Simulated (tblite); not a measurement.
C₂H₃AlClF₂ (charge +1): geometry relaxation

- system: C₂H₃AlClF₂, charge +1
- method: GFN2-xTB geometry optimisation, gas phase (tblite 0.8.0)

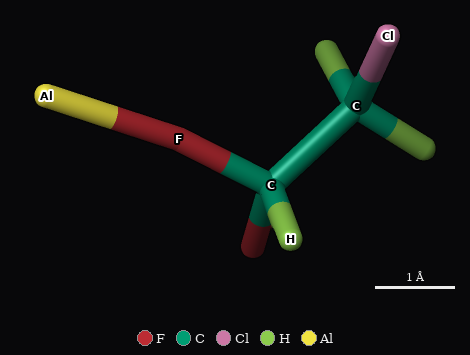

The structure as given in the input (stick view, seen at a tilt). Sticks mark near contacts.

## The input
```
{"job": {"kind": "relax", "xc": "GFN2-xTB", "basis": "xTB"}, "charge": 1, "multiplicity": 1}
F      0.312900     0.496900     1.620700
C      0.432900    -0.277300     0.523800
F      0.089100    -1.546400     0.895100
C     -0.456900     0.190900    -0.597200
Cl     0.062500     1.747300    -1.190800
H      1.497700    -0.295100     0.247500
H     -1.483100     0.267600    -0.212400
H     -0.412100    -0.548100    -1.388100
Al     0.460000     1.487400     3.201800
```

The first line tells a small driver script what to run in tblite; the rest is the geometry in Å.

Run on 1 CPU thread, shared host.

Launched with:
```bash
OMP_NUM_THREADS=1 python <driver script> task.json out
```

## Log
```
step      E/eV     max force
  0    -554.81899    3.316
  1    -555.02617    1.256
  2    -555.09268    0.604
  3    -555.12456    0.287
  4    -555.14346    0.295
  5    -555.18158    0.484
  6    -554.82537    3.451
  7    -555.19045    0.384
  8    -555.22869    0.497
  9    -554.94772    2.054
 10    -555.23309    0.536
 11    -555.33635    0.436
 12    -555.32320    1.757
 13    -555.40237    0.435
 14    -555.41109    0.349
 15    -555.43420    0.335
 16    -555.43912    0.270
 17    -555.44225    0.087
 18    -555.44296    0.068
 19    -555.44368    0.079
 20    -555.44461    0.115
 21    -555.44538    0.085
 22    -555.44580    0.053
 23    -555.44605    0.050
 24    -555.44631    0.067
 25    -555.44666    0.079
 26    -555.44705    0.063
 27    -555.44734    0.040
 28    -555.44752    0.033
 29    -555.44766    0.038
 30    -555.44782    0.035
 31    -555.44800    0.032
 32    -555.44820    0.043
 33    -555.44845    0.050
 34    -555.44890    0.073
 35    -555.44972    0.103
 36    -555.45102    0.137
 37    -555.45289    0.155
 38    -555.45541    0.134
 39    -555.45924    0.308
 40    -555.46280    0.840
 41    -555.48183    0.632
 42    -555.50491    1.078
 43    -555.54273    1.435
 44    -555.64082    1.457
 45    -555.79038    1.794
 46    -555.83262    0.932
 47    -555.91013    0.726
 48    -555.96803    1.121
 49    -556.08382    0.538
 50    -556.13586    1.012
 51    -556.20392    1.720
 52    -556.29309    1.832
 53    -556.41766    1.307
 54    -556.54885    1.474
 55    -556.71292    2.259
 56    -556.80549    2.372
 57    -556.97723    1.640
 58    -557.10409    1.099
 59    -557.26746    1.328
 60    -557.45926    1.815
 61    -557.63974    1.313
 62    -557.70071    2.465
 63    -557.79819    1.224
 64    -557.84251    0.925
 65    -557.86936    0.360
 66    -557.87950    0.197
 67    -557.88314    0.163
 68    -557.88626    0.174
 69    -557.89011    0.245
 70    -557.89505    0.242
 71    -557.89985    0.186
 72    -557.90397    0.175
 73    -557.90743    0.189
 74    -557.91092    0.205
 75    -557.91558    0.236
 76    -557.92253    0.350
 77    -557.93169    0.294
 78    -557.94135    0.259
 79    -557.95153    0.315
 80    -557.95952    0.340
 81    -557.96778    0.303
 82    -557.97613    0.303
 83    -557.98836    0.313
 84    -557.99821    0.339
 85    -558.00790    0.343
 86    -558.01577    0.163
 87    -558.01908    0.175
 88    -558.02144    0.222
 89    -558.02324    0.187
 90    -558.02538    0.171
 91    -558.02770    0.163
 92    -558.02991    0.130
 93    -558.03138    0.137
 94    -558.03235    0.104
 95    -558.03319    0.093
 96    -558.03460    0.135
 97    -558.03753    0.233
 98    -558.04289    0.352
 99    -558.05092    0.410
100    -558.06246    0.347
101    -558.07648    0.296
102    -558.08450    0.377
103    -558.08156    0.764
104    -558.08794    0.656
105    -558.09446    0.220
106    -558.09923    0.096
107    -558.10030    0.135
108    -558.10155    0.081
109    -558.10262    0.081
110    -558.10323    0.105
111    -558.10393    0.101
112    -558.10535    0.083
113    -558.10612    0.112
114    -558.10694    0.073
115    -558.10770    0.077
116    -558.10829    0.089
117    -558.10894    0.064
118    -558.10960    0.053
119    -558.10986    0.061
120    -558.11014    0.066
121    -558.11043    0.041
122    -558.11057    0.029
123    -558.11063    0.017
124    -558.11066    0.010
```

## Trajectory as extended XYZ (Å, eV, eV/Å), 12 of the 125 frames kept, from step=0 to step=124
```
9
Properties=species:S:1:pos:R:3:forces:R:3 step=0 energy=-554.81899
F     0.3129    0.4969    1.6207   -0.1790   1.3520   2.4300
C     0.4329   -0.2773    0.5238    0.5510  -2.4340  -2.1830
F     0.0891   -1.5464    0.8951    0.1370   0.9700   0.1790
C    -0.4569    0.1909   -0.5972   -0.7740  -0.4340   0.4480
Cl    0.0625    1.7473   -1.1908    0.3260   0.8240  -0.1800
H     1.4977   -0.2951    0.2475    0.1040   0.0030   0.0090
H    -1.4831    0.2676   -0.2124    0.0000  -0.0230  -0.1750
H    -0.4121   -0.5481   -1.3881   -0.0470  -0.1830  -0.2990
Al    0.4600    1.4874    3.2018   -0.1180  -0.0750  -0.2280
9
Properties=species:S:1:pos:R:3:forces:R:3 step=11 energy=-555.33635
F     0.3495    0.6408    1.8820    0.0100   0.2260   0.1880
C     0.4620   -0.4845    0.2892    0.2830   0.0260  -0.1750
F     0.1074   -1.5274    0.9524   -0.0780  -0.2550  -0.0930
C    -0.4762    0.1549   -0.6186    0.0290  -0.1150  -0.2300
Cl    0.0920    1.7721   -1.1526   -0.0110  -0.1270   0.0500
H     1.5427   -0.3158    0.2272   -0.1800  -0.1160  -0.0530
H    -1.5008    0.2399   -0.2417    0.0570  -0.0910   0.0640
H    -0.4965   -0.5175   -1.4988   -0.1050   0.1810  -0.0930
Al    0.4229    1.5608    3.2611   -0.0070   0.2700   0.3420
9
Properties=species:S:1:pos:R:3:forces:R:3 step=23 energy=-555.44605
F     0.3766    0.7764    2.0354    0.0010   0.0060   0.0190
C     0.4802   -0.5673    0.1900    0.0150  -0.0070   0.0110
F     0.0934   -1.5864    0.8806   -0.0120  -0.0310  -0.0060
C    -0.4643    0.1185   -0.6628    0.0070  -0.0230  -0.0020
Cl    0.1024    1.7498   -1.1235   -0.0450   0.0080   0.0200
H     1.5488   -0.3784    0.2002    0.0150  -0.0060   0.0200
H    -1.4689    0.1607   -0.2220    0.0120   0.0410  -0.0070
H    -0.5693   -0.4523   -1.6039    0.0040   0.0060  -0.0160
Al    0.4042    1.7022    3.4063    0.0040   0.0050  -0.0380
9
Properties=species:S:1:pos:R:3:forces:R:3 step=34 energy=-555.44890
F     0.3764    0.7674    2.0440   -0.0050   0.0190   0.0390
C     0.4817   -0.5830    0.1849    0.0240   0.0120   0.0280
F     0.0879   -1.6197    0.8457   -0.0430  -0.0080  -0.0130
C    -0.4582    0.1188   -0.6627    0.0080   0.0000   0.0470
Cl    0.0778    1.7698   -1.0893    0.0110  -0.0490   0.0270
H     1.5498   -0.3967    0.2328    0.0070   0.0380  -0.0400
H    -1.4615    0.1550   -0.2192   -0.0150  -0.0110  -0.0050
H    -0.5641   -0.4383   -1.6118    0.0120   0.0210  -0.0140
Al    0.4131    1.7499    3.3758    0.0010  -0.0230  -0.0690
9
Properties=species:S:1:pos:R:3:forces:R:3 step=45 energy=-555.79038
F     0.2931    0.5547    2.2684   -0.1980  -0.9810   0.1290
C     0.4084   -0.7532    0.2657    0.7620   1.4840  -0.6590
F     0.0770   -1.9473    0.5386   -0.3860  -0.7830   0.3570
C    -0.4515    0.1545   -0.4984    0.2350  -0.5270  -0.4430
Cl   -0.0242    1.8608   -0.2315    0.1040  -0.0260   0.3000
H     1.4299   -0.4251    0.3937    0.3620  -0.5770   0.1840
H    -1.4812    0.0010   -0.2222   -0.6730  -0.0690  -0.1810
H    -0.2839   -0.0685   -1.5929   -0.2380   0.4090   0.6650
Al    0.5354    2.1463    2.1789    0.0320   1.0700  -0.3520
9
Properties=species:S:1:pos:R:3:forces:R:3 step=56 energy=-556.80549
F     0.3846    1.5956    3.5608   -0.0520   0.8930  -0.4950
C     0.4530   -0.9926   -0.2458    1.8330  -0.1920  -1.4930
F     0.0673   -1.9317    0.5621   -0.4920  -0.2550   0.4360
C    -0.4844   -0.2246   -0.8704    0.1870  -0.1020   0.8390
Cl    0.1520    1.6519    0.3261   -0.0860   0.4950  -0.1490
H     1.5786   -1.1093   -0.3563   -1.2840   0.6600  -0.2130
H    -1.4219   -0.4933   -0.4139   -0.7780   0.2440  -0.3830
H    -0.5009    0.5965   -1.5950    0.4480  -1.1610  -0.1230
Al    0.2747    2.4307    2.1327    0.2220  -0.5820   1.5800
9
Properties=species:S:1:pos:R:3:forces:R:3 step=68 energy=-557.88626
F     0.4221    2.2284    4.0976   -0.0030   0.0280  -0.0410
C     0.4548   -1.1646   -0.4501   -0.1510  -0.0860   0.0050
F     0.2394   -1.8708    0.6555    0.0200   0.1110  -0.0760
C    -0.4839   -0.3666   -0.9541    0.0730   0.0720  -0.0210
Cl   -0.0233    1.9990    0.5149    0.0150  -0.0800   0.1220
H     1.4368   -1.3417   -0.8668    0.0260   0.0290   0.0230
H    -1.4740   -0.3196   -0.5255    0.0750  -0.0190  -0.0180
H    -0.2897    0.1831   -1.8588   -0.0530  -0.0810  -0.0150
Al    0.2207    2.1760    2.4876   -0.0010   0.0260   0.0210
9
Properties=species:S:1:pos:R:3:forces:R:3 step=79 energy=-557.95153
F     0.4026    2.5145    4.3410    0.0370   0.1560  -0.0970
C     0.4582   -1.1496   -0.5835   -0.2100  -0.2230   0.0750
F     0.3313   -1.7239    0.6107    0.1220   0.1800  -0.0610
C    -0.5174   -0.4090   -1.0987    0.2140   0.1490   0.0350
Cl    0.0240    1.6604    0.8534    0.0570  -0.0790  -0.0560
H     1.3882   -1.3865   -1.0772    0.1040  -0.0380   0.0720
H    -1.4553   -0.2618   -0.6047   -0.2320  -0.0680   0.1060
H    -0.3941   -0.0014   -2.0801   -0.0080   0.1700  -0.1590
Al    0.2656    2.2805    2.7394   -0.0840  -0.2470   0.0850
9
Properties=species:S:1:pos:R:3:forces:R:3 step=90 energy=-558.02538
F     0.3637    2.5948    4.2942    0.0050   0.0530   0.0040
C     0.4440   -1.1019   -0.5961    0.0640   0.1030  -0.0320
F     0.3978   -1.5702    0.6433   -0.0880  -0.1310   0.0670
C    -0.5297   -0.3434   -1.0975    0.0010  -0.0250  -0.0310
Cl    0.1063    1.3760    0.8905    0.0010  -0.0120   0.0310
H     1.3686   -1.3597   -1.0940    0.0400   0.0230  -0.0180
H    -1.4823   -0.2254   -0.6051    0.0410   0.0190  -0.0020
H    -0.4198    0.0590   -2.0902   -0.0630   0.0110   0.0290
Al    0.2545    2.0941    2.7552   -0.0010  -0.0420  -0.0470
9
Properties=species:S:1:pos:R:3:forces:R:3 step=101 energy=-558.07648
F     0.3361    2.8557    4.2012    0.0110  -0.0390  -0.0840
C     0.4453   -1.1347   -0.6258   -0.0310  -0.0560   0.0710
F     0.2717   -1.9405    0.4143    0.0280   0.1990  -0.2170
C    -0.5173   -0.2941   -1.0285   -0.0530  -0.1690  -0.1150
Cl    0.1508    1.1692    0.9744   -0.0320   0.0180   0.1900
H     1.4446   -1.2083   -1.0479   -0.1270  -0.0070   0.0640
H    -1.5228   -0.3414   -0.6315    0.1320  -0.0160   0.0470
H    -0.3746    0.3069   -1.9127    0.0800   0.0550   0.1450
Al    0.2693    2.1104    2.7568   -0.0090   0.0140  -0.1010
9
Properties=species:S:1:pos:R:3:forces:R:3 step=113 energy=-558.10612
F     0.3350    3.0707    4.0945    0.0420  -0.0120  -0.0190
C     0.4473   -1.1917   -0.6643   -0.0090  -0.0030  -0.0320
F     0.1645   -2.1996    0.1318    0.0090  -0.0460   0.0550
C    -0.4818   -0.2776   -0.9722   -0.0170  -0.0030   0.0230
Cl    0.0713    1.0425    1.0823    0.0100  -0.0030   0.0620
H     1.4855   -1.1832   -0.9730    0.0120   0.0100  -0.0200
H    -1.5104   -0.4190   -0.6806   -0.0260  -0.0050   0.0400
H    -0.2662    0.5134   -1.6643    0.0590   0.0710  -0.0640
Al    0.2578    2.1678    2.7461   -0.0790  -0.0090  -0.0440
9
Properties=species:S:1:pos:R:3:forces:R:3 step=124 energy=-558.11066
F     0.3673    3.0931    4.0763   -0.0060  -0.0030  -0.0070
C     0.4503   -1.2014   -0.6728   -0.0020   0.0000  -0.0020
F     0.1653   -2.2098    0.1237   -0.0010   0.0010   0.0080
C    -0.4659   -0.2684   -0.9657    0.0030   0.0040  -0.0040
Cl    0.0216    1.0154    1.1096   -0.0040   0.0010   0.0060
H     1.4851   -1.2025   -0.9941    0.0010  -0.0050  -0.0090
H    -1.4969   -0.3947   -0.6723    0.0030  -0.0030  -0.0030
H    -0.2297    0.5233   -1.6553   -0.0020   0.0020   0.0070
Al    0.2059    2.1683    2.7508    0.0080   0.0030   0.0040
```

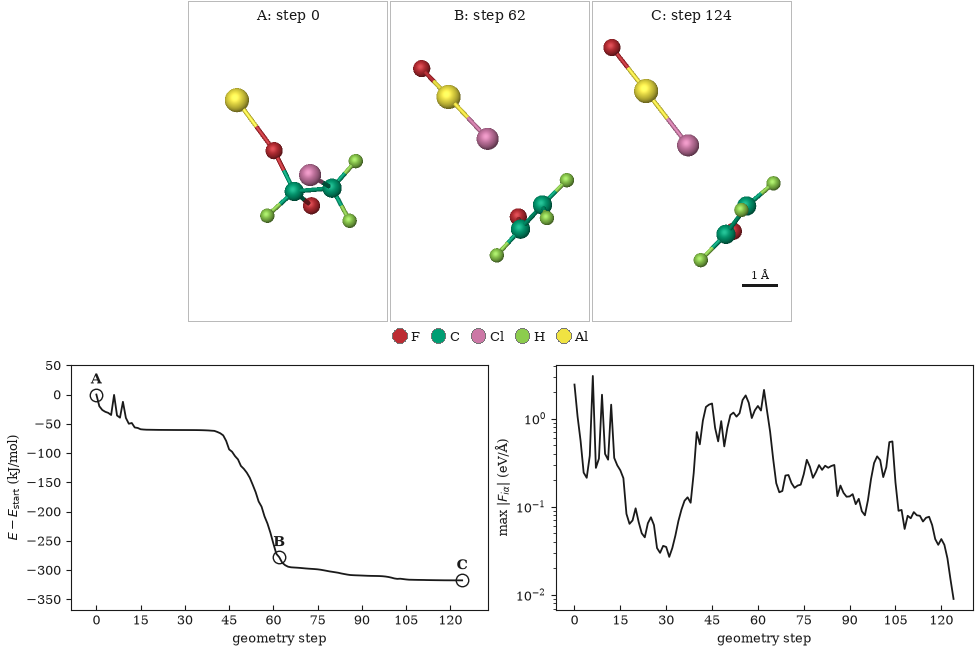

Frames of the relaxation (ball-and-stick view, seen at a tilt) above the curves, on which the letters mark them (steps are counted from 0).

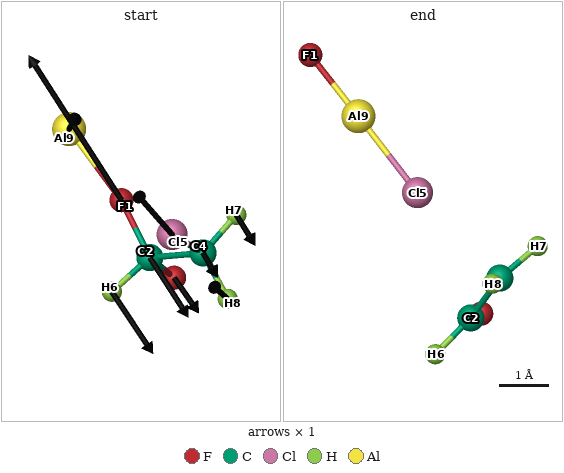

Before (left) and after (right) the relaxation, at one scale (ball-and-stick view, seen at a tilt). The black arrows give the displacements, at true length. F1 moves most after the best rigid fit: 3.61 Å. By element the largest moves are F 3.61 Å, Cl 2.34 Å, H 1.56 Å, C 1.49 Å, Al 1.02 Å. Among the contacts that change: F1–C2 1.348 → 6.403 Å, Cl5–Al9 4.418 → 2.014 Å, C4–Cl5 1.745 → 2.489 Å, F1–Al9 1.872 → 1.624 Å. New bonds form: Cl5–Al9 (4.42 → 2.01 Å). Bonds break: C4–Cl5 (1.74 → 2.49 Å), F1–C2 (1.35 → 6.40 Å). Among the angles that change: C4–C2–H6 113.0° → 126.1°, C2–C4–H7 108.2° → 120.8°, C2–C4–H8 107.9° → 120.1°. Over 124 geometry steps the energy falls by 317.6 kJ/mol. The largest force component goes from 2.4 to 0.009 eV/Å. (Atoms are counted from 1 in the order of the input.)

## Results in brief

```tsv
quantity	value
outcome	converged
total energy	−558.1107 eV
wall time	0.84 s
peak memory	0.37 GiB
```

Hardware: one thread of Arm Neoverse V1. The machine was shared with other jobs.
